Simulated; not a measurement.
# Run report: Si3N2H9O, geometry relaxation (part 2 of 2)

Continued. System: Si3N2H9O, multiplicity 2. Method: UKS PBE0-D4/def2-TZVP.

Geometry of the input (Å):
```
Si -1.1387  -0.7525  -0.0267
N  -0.1311  -0.7283  -1.4839
Si 0.8721  0.6782  -1.8238
N  -1.1792  0.7982  0.7004
Si -0.5321  1.1974  2.2702
O  -0.4259  -1.6830  1.1149
H  -0.6057  -1.0914  -2.3032
H  1.7684  0.8883  -0.6656
H  0.0680  1.9041  -2.0684
H  1.6587  0.3764  -3.0466
H  -1.7708  1.4984  0.2779
H  -0.7619  2.6556  2.4501
H  -1.2045  0.4664  3.3728
H  0.9229  0.9153  2.3192
H  0.2111  -2.3383  0.7988
```

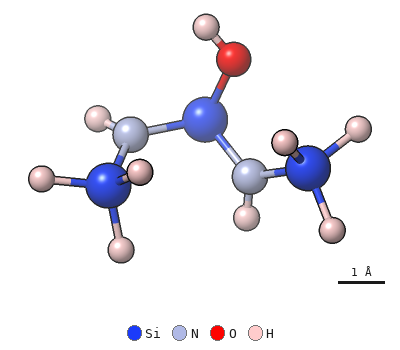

**Figure 1.** The geometry at step 11 of the log (ball-and-stick view, seen at a tilt).

Trajectory as extended XYZ, continued
```
15
Properties=species:S:1:pos:R:3:forces:R:3 step=5 energy=-28796.88863
Si   -1.1396   -0.7400   -0.0389   -0.1081  -0.0563  -0.0135
N    -0.2409   -0.6123   -1.5058    0.0212   0.0243   0.1148
Si    0.8487    0.6918   -1.8565    0.0009   0.0086  -0.0228
N    -1.1881    0.7942    0.7261    0.0337   0.0365   0.0120
Si   -0.5440    1.1838    2.2931   -0.0155   0.0004   0.0006
O    -0.4153   -1.6706    1.1226    0.0570   0.0111  -0.1008
H    -0.4844   -1.2270   -2.2660   -0.0070  -0.0313  -0.0277
H     1.7733    0.9047   -0.7158    0.0073   0.0014  -0.0017
H     0.1475    1.9764   -2.1321    0.0121  -0.0009  -0.0013
H     1.6237    0.3156   -3.0691    0.0039   0.0112  -0.0050
H    -1.7442    1.5133    0.2879    0.0002  -0.0073  -0.0051
H    -0.7887    2.6372    2.4941    0.0024   0.0046   0.0042
H    -1.2059    0.4347    3.3913    0.0024  -0.0016   0.0030
H     0.9155    0.9218    2.3540    0.0030  -0.0013  -0.0016
H     0.1937   -2.3387    0.8012   -0.0134   0.0004   0.0451
15
Properties=species:S:1:pos:R:3:forces:R:3 step=6 energy=-28796.88260 accepted=F
Si   -1.1606   -0.7501   -0.0386    0.2730   0.0756   0.0435
N    -0.2356   -0.6167   -1.4850   -0.0737  -0.0499  -0.1681
Si    0.8357    0.7003   -1.8469    0.0162   0.0078   0.0535
N    -1.1701    0.7920    0.7092   -0.1496   0.1381   0.0423
Si   -0.5431    1.1789    2.2839    0.0423  -0.0110  -0.0017
O    -0.3920   -1.6435    1.1198   -0.1306  -0.0547   0.0841
H    -0.4534   -1.2452   -2.2425    0.0108  -0.0138  -0.0479
H     1.7792    0.9197   -0.7225    0.0007   0.0045  -0.0078
H     0.1240    1.9815   -2.1094   -0.0098  -0.0038   0.0012
H     1.5987    0.3402   -3.0719   -0.0122  -0.0155  -0.0092
H    -1.7079    1.5183    0.2586    0.0019  -0.0071   0.0286
H    -0.7767    2.6346    2.4855   -0.0090  -0.0049  -0.0085
H    -1.2161    0.4339    3.3786   -0.0110   0.0008  -0.0089
H     0.9143    0.9063    2.3557   -0.0058   0.0081   0.0081
H     0.1547   -2.3654    0.8116    0.0569  -0.0744  -0.0090
15
Properties=species:S:1:pos:R:3:forces:R:3 step=7 energy=-28796.89009
Si   -1.1420   -0.7408   -0.0390   -0.0408  -0.0147   0.0010
N    -0.2347   -0.6138   -1.4996    0.0113   0.0146   0.0372
Si    0.8473    0.6957   -1.8575   -0.0018  -0.0010  -0.0125
N    -1.1829    0.7965    0.7226    0.0079   0.0121   0.0066
Si   -0.5448    1.1836    2.2926   -0.0023   0.0014   0.0000
O    -0.4156   -1.6677    1.1227    0.0166   0.0074  -0.0431
H    -0.4675   -1.2359   -2.2580   -0.0019  -0.0156  -0.0144
H     1.7844    0.9108   -0.7275    0.0068   0.0012   0.0011
H     0.1409    1.9789   -2.1244    0.0028   0.0002   0.0011
H     1.6108    0.3256   -3.0794    0.0006   0.0034  -0.0016
H    -1.7385    1.5155    0.2833    0.0000  -0.0049  -0.0015
H    -0.7867    2.6374    2.4951    0.0003   0.0017   0.0018
H    -1.2104    0.4344    3.3885   -0.0010  -0.0009   0.0013
H     0.9140    0.9182    2.3564    0.0023   0.0006   0.0018
H     0.1769   -2.3536    0.8102   -0.0009  -0.0054   0.0209
15
Properties=species:S:1:pos:R:3:forces:R:3 step=8 energy=-28796.89050
Si   -1.1388   -0.7411   -0.0395   -0.0135   0.0032  -0.0067
N    -0.2220   -0.6150   -1.4938    0.0072   0.0035  -0.0075
Si    0.8460    0.7035   -1.8619    0.0000  -0.0039  -0.0015
N    -1.1752    0.7983    0.7194    0.0037  -0.0062   0.0067
Si   -0.5448    1.1838    2.2928    0.0015   0.0044   0.0018
O    -0.4209   -1.6673    1.1267   -0.0009   0.0080   0.0027
H    -0.4376   -1.2496   -2.2475   -0.0014  -0.0009   0.0005
H     1.8034    0.9237   -0.7495    0.0003  -0.0012  -0.0004
H     0.1264    1.9823   -2.1122   -0.0015   0.0030   0.0019
H     1.5902    0.3434   -3.0986    0.0003  -0.0012  -0.0004
H    -1.7279    1.5178    0.2774    0.0015  -0.0044  -0.0003
H    -0.7849    2.6381    2.4951    0.0001  -0.0011   0.0002
H    -1.2173    0.4352    3.3851   -0.0019   0.0000   0.0007
H     0.9132    0.9154    2.3644   -0.0007   0.0013   0.0009
H     0.1413   -2.3836    0.8283    0.0052  -0.0044   0.0015
15
Properties=species:S:1:pos:R:3:forces:R:3 step=9 energy=-28796.88767 accepted=F
Si   -1.1469   -0.7417   -0.0498    0.1344   0.0166   0.0633
N    -0.2231   -0.6149   -1.5015   -0.0516  -0.0056   0.0378
Si    0.8473    0.7012   -1.8683   -0.0039   0.0084   0.0442
N    -1.1720    0.7903    0.7216   -0.0523   0.0546  -0.0465
Si   -0.5456    1.1786    2.2964   -0.0307  -0.0114  -0.0109
O    -0.4231   -1.6520    1.1250    0.0916  -0.1908  -0.0336
H    -0.4431   -1.2460   -2.2559   -0.0059  -0.0219  -0.0356
H     1.8104    0.9079   -0.7582    0.0071   0.0036  -0.0042
H     0.1280    1.9866   -2.0955    0.0247  -0.0252  -0.0246
H     1.5859    0.3391   -3.1081   -0.0146   0.0250  -0.0054
H    -1.7226    1.5099    0.2791   -0.0186   0.0637  -0.0001
H    -0.7862    2.6331    2.4940   -0.0045   0.0095  -0.0062
H    -1.2290    0.4382    3.3884    0.0205  -0.0061  -0.0065
H     0.9128    0.9174    2.3767   -0.0004  -0.0185   0.0005
H     0.1581   -2.3629    0.8421   -0.0959   0.0981   0.0280
15
Properties=species:S:1:pos:R:3:forces:R:3 step=10 energy=-28796.89052
Si   -1.1370   -0.7438   -0.0393   -0.0090   0.0002   0.0025
N    -0.2255   -0.6135   -1.4964    0.0062  -0.0004  -0.0104
Si    0.8460    0.7021   -1.8631    0.0005  -0.0006  -0.0011
N    -1.1757    0.7941    0.7224    0.0071   0.0068  -0.0043
Si   -0.5489    1.1857    2.2957   -0.0006  -0.0005   0.0025
O    -0.4135   -1.6680    1.1245    0.0126  -0.0141   0.0053
H    -0.4422   -1.2478   -2.2502   -0.0021   0.0037   0.0034
H     1.8110    0.9120   -0.7552    0.0004  -0.0002  -0.0006
H     0.1298    1.9855   -2.1005    0.0015  -0.0005   0.0001
H     1.5815    0.3457   -3.1063   -0.0009   0.0013   0.0006
H    -1.7179    1.5169    0.2728   -0.0052  -0.0045   0.0019
H    -0.7883    2.6409    2.4918    0.0004   0.0001  -0.0030
H    -1.2261    0.4434    3.3895   -0.0001  -0.0039  -0.0026
H     0.9086    0.9164    2.3735    0.0001   0.0002   0.0015
H     0.1493   -2.3846    0.8267   -0.0109   0.0124   0.0042
15
Properties=species:S:1:pos:R:3:forces:R:3 step=11 energy=-28796.89059
Si   -1.1368   -0.7424   -0.0392    0.0028   0.0004   0.0019
N    -0.2249   -0.6138   -1.4965    0.0010  -0.0010  -0.0041
Si    0.8472    0.7011   -1.8644   -0.0007   0.0041  -0.0001
N    -1.1737    0.7960    0.7214   -0.0014   0.0064  -0.0046
Si   -0.5491    1.1854    2.2961    0.0011  -0.0052  -0.0005
O    -0.4132   -1.6652    1.1260    0.0021  -0.0033   0.0034
H    -0.4441   -1.2469   -2.2505   -0.0010   0.0007   0.0008
H     1.8135    0.9103   -0.7575    0.0000  -0.0013  -0.0005
H     0.1320    1.9853   -2.1011    0.0009  -0.0017   0.0006
H     1.5812    0.3449   -3.1084   -0.0007  -0.0013   0.0005
H    -1.7226    1.5161    0.2756   -0.0003  -0.0006   0.0006
H    -0.7901    2.6402    2.4933   -0.0019  -0.0012   0.0024
H    -1.2260    0.4382    3.3867   -0.0008   0.0033   0.0009
H     0.9086    0.9179    2.3753    0.0001   0.0008  -0.0007
H     0.1490   -2.3823    0.8293   -0.0012  -0.0001  -0.0006
15
Properties=species:S:1:pos:R:3:forces:R:3 step=12 energy=-28796.89060
Si   -1.1352   -0.7413   -0.0387    0.0036  -0.0014  -0.0031
N    -0.2246   -0.6138   -1.4971   -0.0031  -0.0007  -0.0010
Si    0.8481    0.7003   -1.8663    0.0014  -0.0013   0.0018
N    -1.1713    0.7978    0.7207   -0.0022  -0.0003   0.0005
Si   -0.5498    1.1852    2.2972   -0.0043   0.0053   0.0033
O    -0.4108   -1.6637    1.1265   -0.0021   0.0051   0.0023
H    -0.4464   -1.2458   -2.2512   -0.0001   0.0004   0.0012
H     1.8169    0.9069   -0.7611   -0.0005   0.0007  -0.0002
H     0.1343    1.9855   -2.1009    0.0010  -0.0009  -0.0005
H     1.5795    0.3429   -3.1115   -0.0010   0.0009  -0.0007
H    -1.7241    1.5163    0.2770    0.0026  -0.0003   0.0004
H    -0.7947    2.6389    2.4975    0.0017   0.0016  -0.0014
H    -1.2283    0.4374    3.3864    0.0028  -0.0038  -0.0006
H     0.9084    0.9207    2.3776   -0.0022  -0.0015   0.0003
H     0.1491   -2.3824    0.8298    0.0023  -0.0037  -0.0021
15
Properties=species:S:1:pos:R:3:forces:R:3 step=13 energy=-28796.89062
Si   -1.1338   -0.7410   -0.0381    0.0029  -0.0029  -0.0024
N    -0.2255   -0.6133   -1.4979   -0.0028   0.0000   0.0012
Si    0.8488    0.6993   -1.8677    0.0003  -0.0009   0.0012
N    -1.1704    0.7980    0.7212   -0.0025   0.0007   0.0012
Si   -0.5520    1.1859    2.2988    0.0025  -0.0002   0.0010
O    -0.4074   -1.6625    1.1266    0.0012   0.0010   0.0009
H    -0.4488   -1.2450   -2.2519   -0.0003   0.0005   0.0010
H     1.8200    0.9031   -0.7641    0.0000   0.0001  -0.0009
H     0.1365    1.9860   -2.0989    0.0008  -0.0005  -0.0009
H     1.5765    0.3423   -3.1151    0.0000   0.0012   0.0002
H    -1.7219    1.5167    0.2763    0.0010   0.0005  -0.0006
H    -0.7973    2.6396    2.4987   -0.0007   0.0000  -0.0005
H    -1.2307    0.4364    3.3868   -0.0007  -0.0006  -0.0009
H     0.9061    0.9216    2.3814   -0.0002   0.0004   0.0004
H     0.1512   -2.3823    0.8299   -0.0015   0.0007  -0.0009
15
Properties=species:S:1:pos:R:3:forces:R:3 step=14 energy=-28796.89063
Si   -1.1322   -0.7410   -0.0372    0.0019  -0.0021  -0.0011
N    -0.2272   -0.6126   -1.4988   -0.0007   0.0010   0.0015
Si    0.8493    0.6981   -1.8692    0.0005   0.0009  -0.0015
N    -1.1691    0.7981    0.7220   -0.0010   0.0000  -0.0006
Si   -0.5539    1.1865    2.3008    0.0007  -0.0020  -0.0011
O    -0.4030   -1.6612    1.1267    0.0031  -0.0016   0.0010
H    -0.4524   -1.2438   -2.2526   -0.0003   0.0007   0.0005
H     1.8238    0.8984   -0.7678   -0.0009  -0.0005  -0.0004
H     0.1394    1.9866   -2.0972   -0.0002  -0.0003   0.0005
H     1.5732    0.3419   -3.1191    0.0003  -0.0006   0.0008
H    -1.7188    1.5171    0.2754    0.0002   0.0006  -0.0006
H    -0.8013    2.6400    2.5000   -0.0003  -0.0004   0.0007
H    -1.2343    0.4357    3.3869    0.0000   0.0006  -0.0001
H     0.9042    0.9237    2.3865    0.0004   0.0008   0.0006
H     0.1534   -2.3826    0.8297   -0.0037   0.0028  -0.0001
15
Properties=species:S:1:pos:R:3:forces:R:3 step=15 energy=-28796.89064
Si   -1.1306   -0.7407   -0.0363    0.0009  -0.0012  -0.0011
N    -0.2286   -0.6119   -1.4998   -0.0001   0.0011   0.0009
Si    0.8498    0.6969   -1.8711    0.0010   0.0000   0.0005
N    -1.1675    0.7986    0.7225   -0.0001  -0.0006   0.0004
Si   -0.5557    1.1870    2.3026    0.0005  -0.0017  -0.0012
O    -0.3987   -1.6595    1.1270    0.0026  -0.0009   0.0011
H    -0.4560   -1.2424   -2.2534   -0.0004   0.0004  -0.0001
H     1.8265    0.8945   -0.7711   -0.0006  -0.0003  -0.0002
H     0.1419    1.9870   -2.0964   -0.0002  -0.0001  -0.0009
H     1.5711    0.3402   -3.1224   -0.0003   0.0001   0.0005
H    -1.7158    1.5179    0.2746    0.0001   0.0003  -0.0002
H    -0.8059    2.6398    2.5025   -0.0007  -0.0005   0.0005
H    -1.2367    0.4340    3.3868   -0.0003   0.0008  -0.0002
H     0.9027    0.9267    2.3912    0.0008   0.0006  -0.0002
H     0.1545   -2.3833    0.8296   -0.0032   0.0021   0.0001
15
Properties=species:S:1:pos:R:3:forces:R:3 step=16 energy=-28796.89065
Si   -1.1284   -0.7402   -0.0352   -0.0005   0.0004  -0.0018
N    -0.2303   -0.6108   -1.5009    0.0005   0.0003   0.0008
Si    0.8506    0.6956   -1.8733   -0.0005  -0.0010  -0.0011
N    -1.1653    0.7994    0.7230    0.0003  -0.0013   0.0018
Si   -0.5574    1.1873    2.3048   -0.0009   0.0001  -0.0005
O    -0.3932   -1.6571    1.1275    0.0015   0.0008   0.0006
H    -0.4608   -1.2402   -2.2545    0.0000   0.0003  -0.0005
H     1.8290    0.8905   -0.7743   -0.0007   0.0002  -0.0003
H     0.1452    1.9872   -2.0977    0.0000   0.0009   0.0003
H     1.5692    0.3377   -3.1257    0.0008  -0.0002   0.0006
H    -1.7121    1.5189    0.2737    0.0004  -0.0004   0.0005
H    -0.8128    2.6391    2.5064   -0.0001  -0.0004  -0.0002
H    -1.2384    0.4307    3.3864    0.0004   0.0001  -0.0004
H     0.9017    0.9319    2.3961    0.0004   0.0001  -0.0005
H     0.1541   -2.3851    0.8297   -0.0017   0.0001   0.0007
```

Key numbers

- outcome: converged
- total energy: −28796.8907 eV
- mean-field energy: −28796.5012 eV
- dispersion energy: −0.3895 eV
- ⟨S²⟩: 0.752
- SCF solution under orbital rotations: stable
- largest force (length of the vector) at the end: 0.002 eV/Å
- dipole moment: 1.95 D
- hardware: 4 CPU threads and a GPU, shared host
- wall time: 36 s (CPU time 53 s)
- peak memory: 0.97 GiB

Hardware used: one NVIDIA H100 GPU, with 4 threads of AMD EPYC 7R13. The machine and GPU were shared with other jobs. The program was a development build.
